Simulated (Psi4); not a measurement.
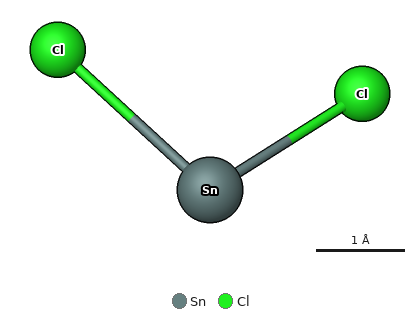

*The structure as given in the input (ball-and-stick view, seen at a tilt). Sticks mark near contacts.*

Bond lengths as drawn: Cl–Sn 2.38 Å.

SnCl₂: geometry relaxation (part 1 of 4)

SnCl₂, SMILES [Cl][Sn][Cl], computed with M06-L/def2-TZVPP, RKS, core potentials def2 (Psi4 1.11).

The geometry comes from this level: GFN2-xTB.

### The program's output
```
Psi4 1.11 release

gradient() will perform analytic gradient computation.

   => Loading Basis Set <=

    Name: DEF2-TZVPP
    Role: ORBITAL
    Keyword: BASIS

    !!!  WARNING: ECP capability is in beta. Please check occupations closely.  !!!

         ---------------------------------------------------------
                                   SCF
                              RKS Reference
                        1 Threads,   1525 MiB Core
         ---------------------------------------------------------

  ==> Geometry <==

    Molecular point group: c1
    Full point group: Cs

    Geometry (in Bohr), charge = 0, multiplicity = 1:

       Center              X                  Y                   Z               Mass
    ------------   -----------------  -----------------  -----------------  -----------------
         SN          -0.005220335951    -1.069089598850     0.000000000000   119.902201630000
         CL          -3.421272905331     1.850153898380    -0.000000000000    34.968852682000
         CL           3.439172542458     1.815571077144     0.000000000000    34.968852682000

  Running in c1 symmetry.

  Rotational constants: A =      0.16183  B =      0.07315  C =      0.05038 [cm^-1]
  Rotational constants: A =   4851.46719  B =   2193.04665  C =   1510.32337 [MHz]
  Nuclear repulsion =  208.601236724863810

  Charge       = 0
  Multiplicity = 1
  Electrons    = 56
  Nalpha       = 28
  Nbeta        = 28

  ==> Algorithm <==

  SCF Algorithm Type is PK.
  DIIS enabled.
  MOM disabled.
  Fractional occupation disabled.
  Guess Type is SAD.
  Energy threshold   = 1.00e-08
  Density threshold  = 1.00e-08
  Integral threshold = 1.00e-12

  ==> Primary Basis <==

  Basis Set: DEF2-TZVPP
    Blend: DEF2-TZVPP
    Number of shells: 44
    Number of basis functions: 134
    Number of Cartesian functions: 155
    Spherical Harmonics?: true
    Max angular momentum: 3

  Core potential: DEF2-TZVPP
    Number of shells: 4
    Number of ECP primitives: 18
    Number of ECP core electrons: 28
    Max angular momentum: 3

  ==> DFT Potential <==

   => LibXC <=

    Version 7.1.2

   => Composite Functional: M06-L <=

    M06-L Meta-GGA XC Functional

    Deriv               =              1
    GGA                 =           TRUE
    Meta                =           TRUE

    Exchange Hybrid     =          FALSE
    MP2 Hybrid          =          FALSE

   => Exchange Functionals <=

    1.0000   XC_MGGA_X_M06_L

   => Correlation Functionals <=

    1.0000   XC_MGGA_C_M06_L

   => LibXC Density Thresholds  <==

    XC_MGGA_C_M06_L:  1.00E-12
    XC_MGGA_X_M06_L:  1.00E-15

   => Molecular Quadrature <=

    Radial Scheme          =       TREUTLER
    Pruning Scheme         =           NONE
    Nuclear Scheme         =       TREUTLER

    Blocking Scheme        =         OCTREE
    BS radius alpha        =              1
    Pruning alpha          =              1
    Radial Points          =             99
    Spherical Points       =            590
    Total Points           =         166059
    Total Blocks           =           1328
    Max Points             =            256
    Max Functions          =            119
    Weights Tolerance      =       1.00E-15

  ==> Integral Setup <==

  Using in-core PK algorithm.
   Calculation information:
      Number of atoms:                   3
      Number of AO shells:              44
      Number of primitives:             83
      Number of atomic orbitals:       155
      Number of basis functions:       134

      Integral cutoff                 1.00e-12
      Number of threads:                 1

  Performing in-core PK
  Using 81821070 doubles for integral storage.
  We computed 379854 shell quartets total.
  Whereas there are 490545 unique shell quartets.

  ==> DiskJK: Disk-Based J/K Matrices <==

    J tasked:                  Yes
    K tasked:                   No
    wK tasked:                  No
    Memory [MiB]:             1029
    Schwarz Cutoff:          1E-12

  Cached 10.0% of DFT collocation blocks in 0.104 [GiB].

  Minimum eigenvalue in the overlap matrix is 4.2092105907E-03.
  Reciprocal condition number of the overlap matrix is 1.0640955382E-03.
    Using symmetric orthogonalization.

  ==> Pre-Iterations <==

  SCF Guess: Superposition of Atomic Densities via on-the-fly atomic UHF (no occupation information).

 WARNING: Atomic UHF is not converging! Try casting from a smaller basis or call Rob at CCMST.
   -------------------------
    Irrep   Nso     Nmo
   -------------------------
     A        134     134
   -------------------------
    Total     134     134
   -------------------------

  ==> Iterations <==

                        Total Energy        Delta E     RMS |[F,P]|

   @RKS iter SAD: -1133.74430331574354   -1.13374e+03   0.00000e+00
   @RKS iter   1: -1134.76128001468851   -1.01698e+00   5.87681e-03 ADIIS/DIIS
   @RKS iter   2: -1134.71162658718140    4.96534e-02   6.71487e-03 ADIIS/DIIS
   @RKS iter   3: -1134.98750084621270   -2.75874e-01   1.05139e-03 ADIIS/DIIS
   @RKS iter   4: -1134.99441346912727   -6.91262e-03   3.94338e-04 ADIIS/DIIS
   @RKS iter   5: -1134.99609902715042   -1.68556e-03   1.58604e-04 ADIIS/DIIS
   @RKS iter   6: -1134.99634911107387   -2.50084e-04   2.62128e-05 DIIS
   @RKS iter   7: -1134.99635481002701   -5.69895e-06   7.78856e-06 DIIS
   @RKS iter   8: -1134.99635523843062   -4.28404e-07   2.45227e-06 DIIS
   @RKS iter   9: -1134.99635529820534   -5.97747e-08   5.58142e-07 DIIS
   @RKS iter  10: -1134.99635530048818   -2.28283e-09   2.84309e-07 DIIS
   @RKS iter  11: -1134.99635530136038   -8.72205e-10   6.82528e-08 DIIS
   @RKS iter  12: -1134.99635530140154   -4.11546e-11   6.83480e-09 DIIS
  Energy and wave function converged.

  ==> Post-Iterations <==

   Electrons on quadrature grid:
      Ntotal   =   55.9999996256 ; deviation = -3.744e-07

    Orbital Energies [Eh]
    ---------------------

    Doubly Occupied:

       1A   -101.156784     2A   -101.156733     3A     -9.387202
       4A     -9.387148     5A     -7.091608     6A     -7.091555
       7A     -7.088751     8A     -7.088698     9A     -7.087383
      10A     -7.087330    11A     -5.060369    12A     -3.418139
      13A     -3.411377    14A     -3.409258    15A     -1.019974
      16A     -1.017444    17A     -1.015827    18A     -1.014422
      19A     -1.010537    20A     -0.771924    21A     -0.757544
      22A     -0.450826    23A     -0.341575    24A     -0.308802
      25A     -0.308422    26A     -0.292474    27A     -0.281534
      28A     -0.262218

    Virtual:

      29A     -0.135534    30A     -0.042779    31A     -0.038884
      32A      0.093302    33A      0.101617    34A      0.106723
      35A      0.137005    36A      0.154532    37A      0.156464
      38A      0.176600    39A      0.197332    40A      0.224935
      41A      0.329335    42A      0.338681    43A      0.350947
      44A      0.351828    45A      0.365195    46A      0.373780
      47A      0.398888    48A      0.415107    49A      0.419050
      50A      0.422458    51A      0.455477    52A      0.472998
      53A      0.492620    54A      0.511239    55A      0.516305
      56A      0.548099    57A      0.650429    58A      0.699931
      59A      0.706645    60A      0.731690    61A      0.812639
      62A      0.831568    63A      0.853827    64A      0.881949
      65A      0.911756    66A      0.920545    67A      1.041936
      68A      1.055418    69A      1.080496    70A      1.084320
      71A      1.115253    72A      1.209436    73A      1.300808
      74A      1.782104    75A      1.784726    76A      1.787223
      77A      1.795746    78A      1.872591    79A      1.884121
      80A      1.897884    81A      1.902696    82A      1.934721
      83A      1.951613    84A      2.080217    85A      2.095325
      86A      2.097989    87A      2.114864    88A      2.121881
      89A      2.127047    90A      2.129168    91A      2.129506
      92A      2.129688    93A      2.143892    94A      2.144009
      95A      2.160426    96A      2.229071    97A      2.261410
      98A      2.323210    99A      2.334773   100A      2.341280
     101A      2.353760   102A      2.377829   103A      2.415260
     104A      2.415670   105A      2.416445   106A      2.446864
     107A      2.512523   108A      2.579580   109A      2.583014
     110A      2.810925   111A      3.357607   112A      8.034973
     113A      8.040124   114A      8.041702   115A      8.045890
     116A      8.100637   117A      8.112767   118A      8.121053
     119A      8.156034   120A      8.176627   121A      8.179682
     122A     10.811028   123A     10.811810   124A     10.818281
     125A     10.838998   126A     10.969839   127A     10.988134
     128A     24.932548   129A     25.029989   130A     36.448356
     131A     36.872205   132A     36.992514   133A     37.006453
     134A    111.972534

    Final Occupation by Irrep:
              A
    DOCC [    28 ]
    NA   [    28 ]
    NB   [    28 ]

  @RKS Final Energy: -1134.99635530140154

   => Energetics <=

    Nuclear Repulsion Energy =            208.6012367248638100
    One-Electron Energy =               -2064.3958326079036851
    Two-Electron Energy =                 795.6267376277842232
    DFT Exchange-Correlation Energy =     -74.8284970461459835
    Empirical Dispersion Energy =           0.0000000000000000
    VV10 Nonlocal Energy =                  0.0000000000000000
    Total Energy =                      -1134.9963553014015361

Computation Completed

Properties will be evaluated at   0.000000,   0.000000,   0.000000 [a0]

Properties computed using the SCF density matrix

 Multipole Moments:

 ------------------------------------------------------------------------------------
     Multipole            Electronic (a.u.)      Nuclear  (a.u.)        Total (a.u.)
 ------------------------------------------------------------------------------------

 L = 1.  Multiply by 2.5417464519 to convert [e a0] to [Debye]
 Dipole X            :         -0.1951901            0.1894464           -0.0057437
 Dipole Y            :        -40.1152456           38.7973534           -1.3178922
 Dipole Z            :          0.0000004           -0.0000000            0.0000004
 Magnitude           :                                                    1.3179047

 ------------------------------------------------------------------------------------

	total time  =         31 seconds =       0.52 minutes

         ------------------------------------------------------------
                                   SCF GRAD
         ------------------------------------------------------------

  ==> Geometry <==

    Molecular point group: c1
    Full point group: Cs

    Geometry (in Bohr), charge = 0, multiplicity = 1:

       Center              X                  Y                   Z               Mass
    ------------   -----------------  -----------------  -----------------  -----------------
         SN          -0.005220335951    -1.069089598850     0.000000000000   119.902201630000
         CL          -3.421272905331     1.850153898380    -0.000000000000    34.968852682000
         CL           3.439172542458     1.815571077144     0.000000000000    34.968852682000

  Nuclear repulsion =  208.601236724863810

  ==> Basis Set <==

  Basis Set: DEF2-TZVPP
    Blend: DEF2-TZVPP
    Number of shells: 44
    Number of basis functions: 134
    Number of Cartesian functions: 155
    Spherical Harmonics?: true
    Max angular momentum: 3

  Core potential: DEF2-TZVPP
    Number of shells: 4
    Number of ECP primitives: 18
    Number of ECP core electrons: 28
    Max angular momentum: 3

  ==> DirectJKGrad: Integral-Direct SCF Gradients <==

    Gradient:                    1
    J tasked:                  Yes
    K tasked:                   No
    wK tasked:                  No
    Integrals threads:           1
    Schwarz Cutoff:          1E-12

   => Molecular Quadrature <=

    Radial Scheme          =       TREUTLER
    Pruning Scheme         =           NONE
    Nuclear Scheme         =       TREUTLER

    Blocking Scheme        =         OCTREE
    BS radius alpha        =              1
    Pruning alpha          =              1
    Radial Points          =             99
    Spherical Points       =            590
    Total Points           =         166059
    Total Blocks           =           1328
    Max Points             =            256
    Max Functions          =            119
    Weights Tolerance      =       1.00E-15

  -Total Gradient:
     Atom            X                  Y                   Z
    ------   -----------------  -----------------  -----------------
       1        0.000071500082     0.002528512445     0.000000005950
       2        0.000244751420    -0.001255003143    -0.000000002938
       3       -0.000314891620    -0.001301450600    -0.000000002984

	total time  =         19 seconds =       0.32 minutes

    			-----------------------------------------

    			 OPTKING 3.0: for geometry optimizations

    			        with contributions from

    			-----------------------------------------

	                            ===> Fragment 1 <==

	 Z (Atomic Numbers)          Masses                          Geom
	      50.000000            119.902202        -0.00522034 -1.06908960  0.00000000
	      17.000000            34.968853         -3.42127291  1.85015390 -0.00000000
	      17.000000            34.968853          3.43917254  1.81557108  0.00000000

	 - Coordinate -           - BOHR/RAD -       - ANG/DEG -
	 R(1,2)           =         4.493484           2.377849
	 R(1,3)           =         4.492784           2.377479
	 B(2,1,3)         =         1.737264          99.537920

	        --- Internal Coordinate Step in ANG or DEG, aJ/ANG or AJ/DEG ---
	-------------------------------------------------------------------------------
	           Coordinate      Previous         Force          Change          New
	           ----------      --------        ------          ------        ------
	               R(1,2)       2.37785        0.00820        0.00433       2.38218
	               R(1,3)       2.37748        0.00883        0.00466       2.38214
	             B(2,1,3)      99.53792       -0.00027       -0.81145      98.72647
	-------------------------------------------------------------------------------

	                                 ==> Convergence Check <==

	Measures of convergence in internal coordinates in au.

	Criteria marked as inactive (o), active & met (*), and active & unmet ( ).

	----------------------------------------------------------------------------------------------~
	   Step    Total Energy     Delta E     Max Force     RMS Force      Max Disp      RMS Disp   ~
	----------------------------------------------------------------------------------------------~
	  Convergence Criteria              o    1.50e-05 *    1.00e-05 *    6.00e-05 *    4.00e-05 *~
	----------------------------------------------------------------------------------------------~
	     1   -1134.99635530   -1.13e+03 o    3.54e-03      2.21e-03      1.42e-02      1.07e-02    ~
	----------------------------------------------------------------------------------------------

Next Geometry in Ang
	Fragment 1 (Ang)

	   Sn  -0.0029306290  -0.5762321641   0.0000000000
	   Cl  -1.8028668790   0.9842191343  -0.0000000000
	   Cl   1.8125071052   0.9660932955   0.0000000000

    Structure for next step:
    Molecular point group: c1
    Full point group: Cs

    Geometry (in Bohr), charge = 0, multiplicity = 1:

    SN          -0.005395926423    -1.080048524291     0.000000000000
    CL          -3.406782482167     1.868777061646    -0.000000000000
    CL           3.425284188922     1.834524190683     0.000000000000

gradient() will perform analytic gradient computation.

  ==> Geometry <==

    Molecular point group: c1
    Full point group: Cs

    Geometry (in Bohr), charge = 0, multiplicity = 1:

       Center              X                  Y                   Z               Mass
    ------------   -----------------  -----------------  -----------------  -----------------
         SN          -0.005395926423    -1.080048524291     0.000000000000   119.902201630000
         CL          -3.406782482167     1.868777061646    -0.000000000000    34.968852682000
         CL           3.425284188922     1.834524190683     0.000000000000    34.968852682000

  Running in c1 symmetry.

  Rotational constants: A =      0.15856  B =      0.07376  C =      0.05034 [cm^-1]
  Rotational constants: A =   4753.50842  B =   2211.30393  C =   1509.22255 [MHz]
  Nuclear repulsion =  208.462113750347299

  Charge       = 0
  Multiplicity = 1
  Electrons    = 56
  Nalpha       = 28
  Nbeta        = 28

  ==> Algorithm <==

  SCF Algorithm Type is PK.
  DIIS enabled.
  MOM disabled.
  Fractional occupation disabled.
  Guess Type is READ.
  Energy threshold   = 1.00e-08
  Density threshold  = 1.00e-08
  Integral threshold = 1.00e-12

   => Molecular Quadrature <=

    Radial Scheme          =       TREUTLER
    Pruning Scheme         =           NONE
    Nuclear Scheme         =       TREUTLER

    Blocking Scheme        =         OCTREE
    BS radius alpha        =              1
    Pruning alpha          =              1
    Radial Points          =             99
    Spherical Points       =            590
    Total Points           =         166081
    Total Blocks           =           1325
    Max Points             =            255
    Max Functions          =            119
    Weights Tolerance      =       1.00E-15

   => Loading Basis Set <=

    Name: DEF2-TZVPP
    Role: ORBITAL
    Keyword: BASIS

    !!!  WARNING: ECP capability is in beta. Please check occupations closely.  !!!

  Reading orbitals from file scr/input.default.3094.180.npy, no projection.

  ==> Integral Setup <==

  Using in-core PK algorithm.
   Calculation information:
      Number of atoms:                   3
      Number of AO shells:              44
      Number of primitives:             83
      Number of atomic orbitals:       155
      Number of basis functions:       134

      Integral cutoff                 1.00e-12
      Number of threads:                 1

  Performing in-core PK
  Using 81821070 doubles for integral storage.
  We computed 380171 shell quartets total.
  Whereas there are 490545 unique shell quartets.

  ==> DiskJK: Disk-Based J/K Matrices <==

    J tasked:                  Yes
    K tasked:                   No
    wK tasked:                  No
    Memory [MiB]:             1029
    Schwarz Cutoff:          1E-12

  Cached 10.0% of DFT collocation blocks in 0.113 [GiB].
```

Cost: the Psi4 run behind this (3 atoms in its input) took 3.4 min of wall time on one thread of Intel Xeon Platinum 8375C (Ice Lake). Launch command: `psi4 -i input.in -o input.out -n 1`. The host was shared, so the time is rough.
